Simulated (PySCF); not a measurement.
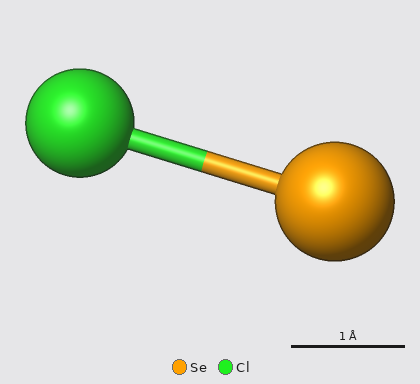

A diatomic species, drawn at its CCSD/3-21G (UHF) bond length. The species is neutral and a spin doublet. Singly occupied orbitals: π↑. Program: PySCF 2.14.0; non-relativistic.

Give the equilibrium distance, the harmonic wavenumber and the dissociation energy to ground-configuration atoms with CCSD/3-21G (UHF).

The species is SeCl.

```csv
level,r_e (Å),ω_e (cm⁻¹),D_e (eV)
CCSD/3-21G (UHF),2.370,340,1.48
```
